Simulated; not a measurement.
A ladder of methods for BH5S (B(H2S)H3)

BH5S: 7 atoms, total charge 0, spin state singlet. SMILES: `[H]B([H])([H])<-S`. Geometry: relaxed at GFN2-xTB.

Quantity: the electronic atomisation energy, in eV. The values are calculated. Electronic energies at fixed atoms, without zero-point motion or spin-orbit coupling.

| level | kind | program | value (eV) | less CCSDT/STO-3G | CPU time (all runs) |
| --- | --- | --- | --- | --- | --- |
| BLYP/STO-3G | GGA | unnamed code | 27.64 | +3.73 | 2.3 s |
| r2SCAN/STO-3G | meta-GGA | unnamed code | 27.75 | +3.84 | 5.3 s |
| BHLYP/STO-3G | global hybrid | unnamed code | 27.04 | +3.13 | 1.5 s |
| r2SCAN0/STO-3G | hybrid meta-GGA | unnamed code | 27.42 | +3.51 | 4.3 s |
| CAM-B3LYP/STO-3G | range-separated hybrid | unnamed code | 27.91 | +4.00 | 1.9 s |
| B2PLYP/STO-3G | double hybrid | unnamed code | 26.31 | +2.40 | 2 s |
| RPA@PBE/STO-3G | RPA | unnamed code | 23.74 | -0.17 | 2.6 s |
| MP2/STO-3G | perturbation theory | unnamed code | 23.62 | -0.29 | 0.16 s |
| CCSD/STO-3G | coupled cluster or CI | unnamed code | 23.89 | -0.02 | 0.28 s |
| CCSDT/STO-3G | coupled cluster or CI | unnamed code | 23.91 | 0.00 | 0.69 s |

CCSDT/STO-3G is the highest level here, not the true value. The values span 23.62 to 27.91 eV. All rows use very small basis sets, so even the best lies far from the true value. CPU times are rough (shared hosts): they show what a rung costs within a factor of a few.

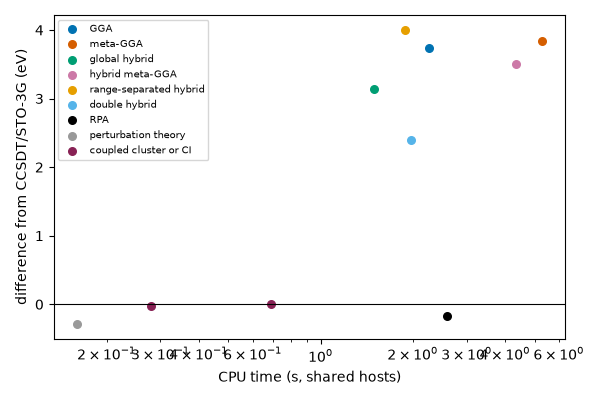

Difference from CCSDT/STO-3G against processor time, one point a level.

Hardware used for the timed runs behind this: one thread of Arm Neoverse V2. The machines were shared, and the program was a development build.
